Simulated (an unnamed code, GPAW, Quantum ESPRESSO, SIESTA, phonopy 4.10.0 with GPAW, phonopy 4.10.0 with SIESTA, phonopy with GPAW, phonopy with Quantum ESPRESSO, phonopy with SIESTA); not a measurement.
# Na3SeI (Pm-3m): frozen phonons in the unit cell, part 2 of 2

Is this structure of Na3SeI (Pm-3m) stable at the zone centre, and do the programs agree?

Quantum ESPRESSO 7.5; DFT PBE, scalar-relativistic, plane waves, JTH PAW pseudopotentials (first level; the others are named where they enter).

So far, highest optical zone-centre mode (no LO-TO term) (cm⁻¹): step 5 (force constants by phonopy, Quantum ESPRESSO PBE (own cell)) 266.

The structure was built from a prototype and need not be the compound's stable phase.

**7. From forces to phonons, GPAW PBE**

Level of this step: DFT PBE, scalar-relativistic, plane waves, GPAW PAW setups (phonopy 4.10.0 with GPAW).

phonons.py

```python
import numpy as np
import phonopy

ph = phonopy.load('phonopy_disp.yaml', produce_fc=False, is_nac=False)
f = np.load('forces.npy')
ph.forces = f - f.mean(axis=1, keepdims=True)
ph.produce_force_constants()
ph.symmetrize_force_constants()
ph.run_qpoints([[0, 0, 0]])
print('THz', np.round(ph.qpoints.frequencies[0], 3))
ph.set_irreps([0, 0, 0], degeneracy_tolerance=0.05)
ph.show_irreps()
```

The run is started by

```sh
python phonons.py
```

The program printed:

```text
THz [-1.255 -1.255 -1.255 -0.733 -0.733 -0.733 -0.    -0.     0.     2.317
  2.317  2.317  7.806  7.806  7.806]

-------------------------------
  Irreducible representations
-------------------------------
q-point: [0. 0. 0.]
Point group: m-3m
Point group at q-point: m-3m

Original rotation matrices:

     1         2         3         4         5         6
 --------  --------  --------  --------  --------  --------
  1  0  0  -1  0  0   0 -1  0   0  1  0  -1  0  0   1  0  0
  0  1  0   0 -1  0   1  0  0  -1  0  0   0 -1  0   0  1  0
  0  0  1   0  0 -1   0  0  1   0  0 -1   0  0  1   0  0 -1

     7         8         9        10        11        12
 --------  --------  --------  --------  --------  --------
  0  1  0   0 -1  0   1  0  0  -1  0  0   0 -1  0   0  1  0
 -1  0  0   1  0  0   0 -1  0   0  1  0  -1  0  0   1  0  0
  0  0  1   0  0 -1   0  0 -1   0  0  1   0  0 -1   0  0  1

    13        14        15        16        17        18
 --------  --------  --------  --------  --------  --------
 -1  0  0   1  0  0   0  1  0   0 -1  0   0  0  1   0  0 -1
  0  1  0   0 -1  0   1  0  0  -1  0  0   1  0  0  -1  0  0
  0  0 -1   0  0  1   0  0 -1   0  0  1   0  1  0   0 -1  0

    19        20        21        22        23        24
 --------  --------  --------  --------  --------  --------
  0  0  1   0  0 -1   0  0  1   0  0 -1   0  0  1   0  0 -1
  0 -1  0   0  1  0  -1  0  0   1  0  0   0  1  0   0 -1  0
  1  0  0  -1  0  0   0 -1  0   0  1  0  -1  0  0   1  0  0

    25        26        27        28        29        30
 --------  --------  --------  --------  --------  --------
  0  0 -1   0  0  1   0  0 -1   0  0  1   0  0 -1   0  0  1
  1  0  0  -1  0  0   0 -1  0   0  1  0  -1  0  0   1  0  0
  0 -1  0   0  1  0  -1  0  0   1  0  0   0  1  0   0 -1  0

    31        32        33        34        35        36
 --------  --------  --------  --------  --------  --------
  0  0 -1   0  0  1   0  1  0   0 -1  0   1  0  0  -1  0  0
[...]
37        38        39        40        41        42
 --------  --------  --------  --------  --------  --------
[...]
43        44        45        46        47        48
 --------  --------  --------  --------  --------  --------
[...]
Transformation matrix:

 1.000  0.000  0.000
 0.000  1.000  0.000
 0.000  0.000  1.000

Rotation matrices after transformation matrix:

     E         i        C4        S4       C4^2       sgh
 --------  --------  --------  --------  --------  --------
[...]
C4        S4       C4^2       sgh       C2        sgd
 --------  --------  --------  --------  --------  --------
[...]
C4^2       sgh       C2        sgd       C3        S6
 --------  --------  --------  --------  --------  --------
[...]
C2        sgd       C3        S6        C4        S4
 --------  --------  --------  --------  --------  --------
[...]
C3        S6        C2        sgd       C3        S6
 --------  --------  --------  --------  --------  --------
[...]
C4        S4        C3        S6        C4        S4
 --------  --------  --------  --------  --------  --------
[...]
0  1  0   0 -1  0   0  0  1   0  0 -1   0  0  1   0  0 -1
  1  0  0  -1  0  0   1  0  0  -1  0  0   0 -1  0   0  1  0

    C3        S6        C2        sgd       C3        S6
 --------  --------  --------  --------  --------  --------
  0 -1  0   0  1  0  -1  0  0   1  0  0   0 -1  0   0  1  0
  0  0  1   0  0 -1   0  0  1   0  0 -1   0  0 -1   0  0  1
 -1  0  0   1  0  0   0  1  0   0 -1  0   1  0  0  -1  0  0

    C2        sgd       C3        S6        C4        S4
 --------  --------  --------  --------  --------  --------
 -1  0  0   1  0  0   0  1  0   0 -1  0   1  0  0  -1  0  0
  0  0 -1   0  0  1   0  0 -1   0  0  1   0  0 -1   0  0  1
  0 -1  0   0  1  0  -1  0  0   1  0  0   0  1  0   0 -1  0

Character table:

  1 (  -1.255): T1u
    ( 3,   0.0) ( 3, 180.0) ( 1,   0.0) ( 1, 180.0) ( 1, 180.0) ( 1,   0.0)
    ( 1,   0.0) ( 1, 180.0) ( 1, 180.0) ( 1,   0.0) ( 1, 180.0) ( 1,   0.0)
    ( 1, 180.0) ( 1,   0.0) ( 1, 180.0) ( 1,   0.0) ( 0,   0.0) ( 0,   0.0)
    ( 1, 180.0) ( 1,   0.0) ( 0,   0.0) ( 0,   0.0) ( 1,   0.0) ( 1, 180.0)
    ( 0,   0.0) ( 0,   0.0) ( 1, 180.0) ( 1,   0.0) ( 0,   0.0) ( 0,   0.0)
    ( 1,   0.0) ( 1, 180.0) ( 0,   0.0) ( 0,   0.0) ( 1,   0.0) ( 1, 180.0)
    ( 0,   0.0) ( 0,   0.0) ( 1, 180.0) ( 1,   0.0) ( 0,   0.0) ( 0,   0.0)
    ( 1, 180.0) ( 1,   0.0) ( 0,   0.0) ( 0,   0.0) ( 1,   0.0) ( 1, 180.0)

  4 (  -0.733): T2u
    ( 3,   0.0) ( 3, 180.0) ( 1, 180.0) ( 1,   0.0) ( 1, 180.0) ( 1,   0.0)
    ( 1, 180.0) ( 1,   0.0) ( 1, 180.0) ( 1,   0.0) ( 1,   0.0) ( 1, 180.0)
    ( 1, 180.0) ( 1,   0.0) ( 1,   0.0) ( 1, 180.0) ( 0,   0.0) ( 0,   0.0)
    ( 1,   0.0) ( 1, 180.0) ( 0,   0.0) ( 0,   0.0) ( 1, 180.0) ( 1,   0.0)
    ( 0,   0.0) ( 0,   0.0) ( 1,   0.0) ( 1, 180.0) ( 0,   0.0) ( 0,   0.0)
    ( 1, 180.0) ( 1,   0.0) ( 0,   0.0) ( 0,   0.0) ( 1, 180.0) ( 1,   0.0)
    ( 0,   0.0) ( 0,   0.0) ( 1,   0.0) ( 1, 180.0) ( 0,   0.0) ( 0,   0.0)
    ( 1,   0.0) ( 1, 180.0) ( 0,   0.0) ( 0,   0.0) ( 1, 180.0) ( 1,   0.0)

  7 (  -0.000): T1u
[...]
10 (   2.317): T1u
[...]
13 (   7.806): T1u
    ( 3,   0.0) ( 3, 180.0) ( 1,   0.0) ( 1, 180.0) ( 1, 180.0) ( 1,   0.0)
    ( 1,   0.0) ( 1, 180.0) ( 1, 180.0) ( 1,   0.0) ( 1, 180.0) ( 1,   0.0)
    ( 1, 180.0) ( 1,   0.0) ( 1, 180.0) ( 1,   0.0) ( 0,   0.0) ( 0,   0.0)
    ( 1, 180.0) ( 1,   0.0) ( 0,   0.0) ( 0,   0.0) ( 1,   0.0) ( 1, 180.0)
    ( 0,   0.0) ( 0,   0.0) ( 1, 180.0) ( 1,   0.0) ( 0,   0.0) ( 0,   0.0)
    ( 1,   0.0) ( 1, 180.0) ( 0,   0.0) ( 0,   0.0) ( 1,   0.0) ( 1, 180.0)
    ( 0,   0.0) ( 0,   0.0) ( 1, 180.0) ( 1,   0.0) ( 0,   0.0) ( 0,   0.0)
    ( 1, 180.0) ( 1,   0.0) ( 0,   0.0) ( 0,   0.0) ( 1,   0.0) ( 1, 180.0)
```

Numbers from this step:

```
highest optical zone-centre mode (no LO-TO term) : 260.4 cm⁻¹
lowest optical zone-centre mode                  : -41.87 cm⁻¹
```

No LO-TO term; unit eigenvectors of the mass-weighted matrix. The modes at Γ (shares of kinetic energy by element, %) (negative means imaginary):

| mode | frequency (cm⁻¹) | symmetry | I % | Se % | Na % |
| --- | --- | --- | --- | --- | --- |
| 1 | -41.9 | T1u | 38 | 2 | 60 |
| 2 | -41.9 | T1u | 38 | 2 | 60 |
| 3 | -41.9 | T1u | 38 | 2 | 60 |
| 4 | -24.5 | T2u | 0 | 0 | 100 |
| 5 | -24.5 | T2u | 0 | 0 | 100 |
| 6 | -24.5 | T2u | 0 | 0 | 100 |
| 7 | 0.0 | T1u | 46 | 29 | 25 |
| 8 | 0.0 | T1u | 46 | 29 | 25 |
| 9 | 0.0 | T1u | 46 | 29 | 25 |
| 10 | 77.3 | T1u | 16 | 50 | 34 |
| 11 | 77.3 | T1u | 16 | 50 | 34 |
| 12 | 77.3 | T1u | 16 | 50 | 34 |
| 13 | 260.4 | T1u | 0 | 19 | 81 |
| 14 | 260.4 | T1u | 0 | 19 | 81 |
| 15 | 260.4 | T1u | 0 | 19 | 81 |

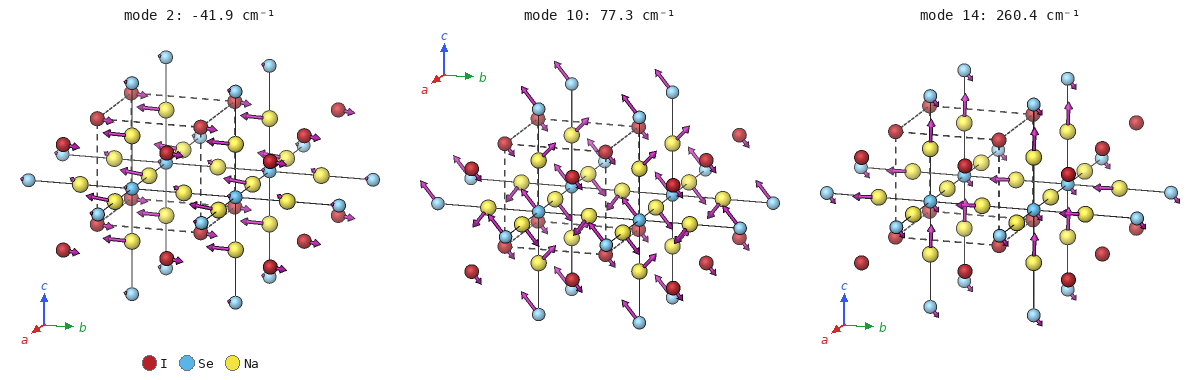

Displacement patterns of modes 2, 10 and 14 at Γ; arrows are exaggerated. 2×2×1 cells are drawn. Some periodic images of atoms are drawn too.

The highest optical mode goes from 266 cm⁻¹ in the first level to 260 cm⁻¹ in the same cell.

**8. The two compared: Quantum ESPRESSO PBE JTH PAW 50 (own cell) and GPAW PBE 650**

Modes are matched by rank at each shared wavevector, so modes of unlike symmetry can be paired where their order differs.

Worked out from the results:

| Quantity | Value |
| --- | --- |
| root-mean-square difference | 57.14 cm⁻¹ |
| largest difference | 112.9 cm⁻¹ |

Mode numbers are those of the first run; the acoustic modes at Γ are left out. Frequencies side by side, by row:

| q (reciprocal lattice) | mode | Quantum ESPRESSO PBE JTH PAW 50 (own cell) (cm⁻¹) | GPAW PBE 650 (cm⁻¹) |
| --- | --- | --- | --- |
| 0 0 0 | 1 | -30.47 | -41.87 |
| 0 0 0 | 2 | -30.47 | -41.87 |
| 0 0 0 | 3 | -30.47 | -41.87 |
| 0 0 0 | 7 | 88.44 | -24.47 |
| 0 0 0 | 8 | 88.44 | -24.47 |
| 0 0 0 | 9 | 88.44 | -24.47 |
| 0 0 0 | 10 | 89.77 | 77.29 |
| 0 0 0 | 11 | 89.77 | 77.29 |
| 0 0 0 | 12 | 89.77 | 77.29 |
| 0 0 0 | 13 | 265.6 | 260.4 |
| 0 0 0 | 14 | 265.6 | 260.4 |
| 0 0 0 | 15 | 265.6 | 260.4 |

The largest difference on the solved modes is 112.9 cm⁻¹, 43 % of the first level's highest frequency, between 88 and 24i cm⁻¹ as paired by rank.

**9. Displaced cells, SIESTA PBE TZP**

Strictly confined atomic orbitals (TZP) keep the basis small; forces then carry an error of the basis and a ripple from the real-space grid.

This step: DFT PBE, numerical atomic orbitals (TZP), PseudoDojo norm-conserving pseudopotentials converted to PSML (SIESTA 5.4.2).

forces.py

```python
import os
import numpy as np
from ase.io import read, write
from ase.units import Rydberg
from ase.calculators.siesta import Siesta
from ase.calculators.siesta.parameters import Species
from glob import glob

def calculator(label):
    return Siesta(label='siesta', directory=label, command='mpirun -n 4 siesta < PREFIX.fdf > PREFIX.out', xc='PBE', basis_set='TZP',
                  energy_shift=0.005 * Rydberg, mesh_cutoff=800 * Rydberg, spin='non-polarized', pseudo_path=os.path.abspath('pseudo'), symlink_pseudos=True,
                  species=[Species(symbol=e, basis_set='TZP', pseudopotential=e + '.psml') for e in ['I', 'Se', 'Na']],
                  fdf_arguments={'kgrid.MonkhorstPack': ['4 0 0 0.0', '0 4 0 0.0', '0 0 4 0.0'], 'SCF.DM.Tolerance': 1e-6, 'MaxSCFIterations': 200, 'SCF.MustConverge': True,
                                 'ElectronicTemperature': '0.01 eV', 'SCF.Mixer.Weight': 0.2, 'SCF.Mixer.History': 8, 'Diag.ParallelOverK': True,
                                 'Grid.CellSampling': ['0.5 0.5 0.0', '0.5 0.0 0.5', '0.0 0.5 0.5']})

forces = []
for name in sorted(glob('POSCAR-*')):
    atoms = read(name, format='vasp')
    atoms.calc = calculator(name.replace('POSCAR', 'disp'))
    forces.append(atoms.get_forces())
    print(name, 'energy', round(atoms.get_potential_energy(), 6), 'eV  largest force', round(float(abs(forces[-1]).max()), 5), 'eV/A', flush=True)
np.save('forces.npy', np.array(forces))
```

POSCAR

```
I  Se Na
 1.0000000000000000
     5.5300017000000032    0.0000000000000000    0.0000000000000000
     0.0000000000000000    5.5300017000000032    0.0000000000000000
     0.0000000000000000    0.0000000000000000    5.5300017000000032
 I   Se  Na 
   1   1   3
Direct
  0.0000000000000000  0.0000000000000000  0.0000000000000000
  0.5000000000000000  0.5000000000000000  0.5000000000000000
  0.5000000000000000  0.5000000000000000  0.0000000000000000
  0.5000000000000000  0.0000000000000000  0.5000000000000000
  0.0000000000000000  0.5000000000000000  0.5000000000000000
```

displace.py

```python
import phonopy
from phonopy.interface.calculator import read_crystal_structure, write_supercells_with_displacements

cell, info = read_crystal_structure('POSCAR', interface_mode='vasp')
ph = phonopy.Phonopy(cell, supercell_matrix=[1, 1, 1], primitive_matrix='P')
ph.generate_displacements(distance=0.02)
write_supercells_with_displacements('vasp', ph.supercell, ph.supercells_with_displacements)
ph.save('phonopy_disp.yaml')
print(len(ph.supercells_with_displacements), 'displaced supercells of', len(ph.supercell), 'atoms')
```

The run is started by

```sh
python displace.py
python forces.py
```

The program printed:

```text
POSCAR-001 energy -7386.368707 eV  largest force 0.01074 eV/A
POSCAR-002 energy -7386.36777 eV  largest force 0.09945 eV/A
POSCAR-003 energy -7386.368235 eV  largest force 0.07306 eV/A
```

Worked out from the results:

```yaml
net_force_left_over_by_displaced_cell: 5.00e-5, 2.00e-5, 4.00e-5 eV/Å
```

The largest force components lie between 0.011 and 0.099 eV/Å.

**10. Force constants by phonopy, SIESTA PBE TZP**

phonons.py is that of step 7.

The run is started by

```sh
python phonons.py
```

The program printed:

```text
THz [-0.961 -0.961 -0.961 -0.701 -0.701 -0.701 -0.    -0.     0.     2.333
  2.333  2.333  8.208  8.208  8.208]

-------------------------------
  Irreducible representations
-------------------------------
q-point: [0. 0. 0.]
Point group: m-3m
Point group at q-point: m-3m

Original rotation matrices:

     1         2         3         4         5         6
 --------  --------  --------  --------  --------  --------
  1  0  0  -1  0  0   0 -1  0   0  1  0  -1  0  0   1  0  0
  0  1  0   0 -1  0   1  0  0  -1  0  0   0 -1  0   0  1  0
  0  0  1   0  0 -1   0  0  1   0  0 -1   0  0  1   0  0 -1

     7         8         9        10        11        12
 --------  --------  --------  --------  --------  --------
[...]
13        14        15        16        17        18
 --------  --------  --------  --------  --------  --------
[...]
37        38        39        40        41        42
[...]
43        44        45        46        47        48
[...]
Transformation matrix:

 1.000  0.000  0.000
 0.000  1.000  0.000
[...]
C2        sgd       C3        S6        C4        S4
[...]
C3        S6        C2        sgd       C3        S6
[...]
C4        S4        C3        S6        C4        S4
[...]
C3        S6        C2        sgd       C3        S6
 --------  --------  --------  --------  --------  --------
[...]
C2        sgd       C3        S6        C4        S4
 --------  --------  --------  --------  --------  --------
[...]
0  0 -1   0  0  1   0  0 -1   0  0  1   0  0 -1   0  0  1
  0 -1  0   0  1  0  -1  0  0   1  0  0   0  1  0   0 -1  0

Character table:

  1 (  -0.961): T2u
    ( 3,   0.0) ( 3, 180.0) ( 1, 180.0) ( 1,   0.0) ( 1, 180.0) ( 1,   0.0)
    ( 1, 180.0) ( 1,   0.0) ( 1, 180.0) ( 1,   0.0) ( 1,   0.0) ( 1, 180.0)
    ( 1, 180.0) ( 1,   0.0) ( 1,   0.0) ( 1, 180.0) ( 0,   0.0) ( 0,   0.0)
[...]
4 (  -0.701): T1u
[...]
7 (   0.000): T1u
[...]
10 (   2.333): T1u
[...]
13 (   8.208): T1u
[...]
( 0,   0.0) ( 0,   0.0) ( 1, 180.0) ( 1,   0.0) ( 0,   0.0) ( 0,   0.0)
    ( 1, 180.0) ( 1,   0.0) ( 0,   0.0) ( 0,   0.0) ( 1,   0.0) ( 1, 180.0)
```

Numbers from this step:

```yaml
highest_optical_zone_centre_mode_no_lo_to_term: 273.8 cm⁻¹
lowest_optical_zone_centre_mode: -32.07 cm⁻¹
```

No LO-TO term; unit eigenvectors of the mass-weighted matrix. Modes at Γ, with each element's share of the kinetic energy (negative means imaginary):

| mode | frequency (cm⁻¹) | symmetry | I % | Se % | Na % |
| --- | --- | --- | --- | --- | --- |
| 1 | -32.1 | T2u | 0 | 0 | 100 |
| 2 | -32.1 | T2u | 0 | 0 | 100 |
| 3 | -32.1 | T2u | 0 | 0 | 100 |
| 4 | -23.4 | T1u | 40 | 3 | 57 |
| 5 | -23.4 | T1u | 40 | 3 | 57 |
| 6 | -23.4 | T1u | 40 | 3 | 57 |
| 7 | 0.0 | T1u | 46 | 29 | 25 |
| 8 | 0.0 | T1u | 46 | 29 | 25 |
| 9 | 0.0 | T1u | 46 | 29 | 25 |
| 10 | 77.8 | T1u | 14 | 50 | 37 |
| 11 | 77.8 | T1u | 14 | 50 | 37 |
| 12 | 77.8 | T1u | 14 | 50 | 37 |
| 13 | 273.8 | T1u | 0 | 19 | 81 |
| 14 | 273.8 | T1u | 0 | 19 | 81 |
| 15 | 273.8 | T1u | 0 | 19 | 81 |

The highest optical mode goes from 266 cm⁻¹ in the first level to 274 cm⁻¹ in the same cell.

**11. The two compared: Quantum ESPRESSO PBE JTH PAW 50 (own cell) and SIESTA PBE TZP**

Modes are paired by rank here, not by symmetry.

Worked out from the results:

| Item | Value |
| --- | --- |
| root-mean-square difference | 56.39 cm⁻¹ |
| largest difference | 111.8 cm⁻¹ |

Mode numbers are those of the first run; the acoustic modes at Γ are left out. Frequencies side by side, by row:

| q (reciprocal lattice) | mode | Quantum ESPRESSO PBE JTH PAW 50 (own cell) (cm⁻¹) | SIESTA PBE TZP (cm⁻¹) |
| --- | --- | --- | --- |
| 0 0 0 | 1 | -30.47 | -32.07 |
| 0 0 0 | 2 | -30.47 | -32.07 |
| 0 0 0 | 3 | -30.47 | -32.07 |
| 0 0 0 | 7 | 88.44 | -23.4 |
| 0 0 0 | 8 | 88.44 | -23.4 |
| 0 0 0 | 9 | 88.44 | -23.4 |
| 0 0 0 | 10 | 89.77 | 77.83 |
| 0 0 0 | 11 | 89.77 | 77.83 |
| 0 0 0 | 12 | 89.77 | 77.83 |
| 0 0 0 | 13 | 265.6 | 273.8 |
| 0 0 0 | 14 | 265.6 | 273.8 |
| 0 0 0 | 15 | 265.6 | 273.8 |

The largest difference on the solved modes is 111.8 cm⁻¹, 42 % of the first level's highest frequency, between 88 and 23i cm⁻¹ as paired by rank.

**12. The ladder**

Results are set side by side.

Optical modes at the zone centre, no LO-TO term. Levels:

| level | volume (Å³/atom) | highest (cm⁻¹) | median (cm⁻¹) | lowest optical (cm⁻¹) | imaginary modes |
| --- | --- | --- | --- | --- | --- |
| Quantum ESPRESSO PBE JTH PAW 50 (own cell) | 33.82 | 265.6 | 89.1 | -30.5 | 3 |
| GPAW PBE 650 | 33.82 | 260.4 | 26.4 | -41.9 | 6 |
| SIESTA PBE TZP | 33.82 | 273.8 | 27.2 | -32.1 | 6 |

The highest mode spans 260.4 to 273.8 cm⁻¹ over the rows.

**13. Outcome**

```yaml
space_group_after_relaxation: Pm-3m
highest_and_lowest_optical_mode_quantum_espresso_pbe_jth_paw_50_own_cell: 266 and -30 cm⁻¹
highest_and_lowest_optical_mode_gpaw_pbe_650: 260 and -42 cm⁻¹
highest_and_lowest_optical_mode_siesta_pbe_tzp: 274 and -32 cm⁻¹
highest_optical_zone_centre_mode_no_lo_to_term_first_level: 265.6 cm⁻¹
```

In words: With Quantum ESPRESSO PBE the optical modes of Na3SeI at the zone centre run from 30i to 266 cm⁻¹, so the structure is a saddle point at this level. Without the LO-TO term the highest polar mode is the transverse one. In the first level's cell, SIESTA PBE TZP misses Quantum ESPRESSO PBE JTH PAW 50 by 21 %, and GPAW PBE 650, the farthest, misses it by 22 % of its highest frequency (root mean square). GPAW PBE 650 and SIESTA PBE TZP stand 3.1 % apart by the same measure, nearer to each other than either is to the first. Imaginary modes count as negative numbers here; near zero a small change of the force constants moves a frequency far, so these shares overstate differences in soft modes and another measure could rank the levels otherwise. Where modes are paired by rank, a crossing of modes can hide larger changes than these shares show. Every level has imaginary modes at the zone centre, so this structure is a saddle point. No LO-TO term was added to the displaced-cell results, so polar modes near Γ lack their splitting. These are harmonic frequencies at zero temperature: anharmonic shifts and linewidths and thermal expansion are left out. Spin-orbit coupling is left out, which can matter for the heavy elements here. The structure is a hypothetical one, built on a prototype.

[Host names and launcher messages were left out of these logs when they were recorded.]

[Logs are printed without paths, hosts, clocks, repeated set-up lines and the standing remarks that a program may print on its own settings, such as how far it seeks lower states.]

[Hosts, paths, dates, database ids (printed as entryN), source tags and the programs' standing remarks are cut or masked in the printed files.]
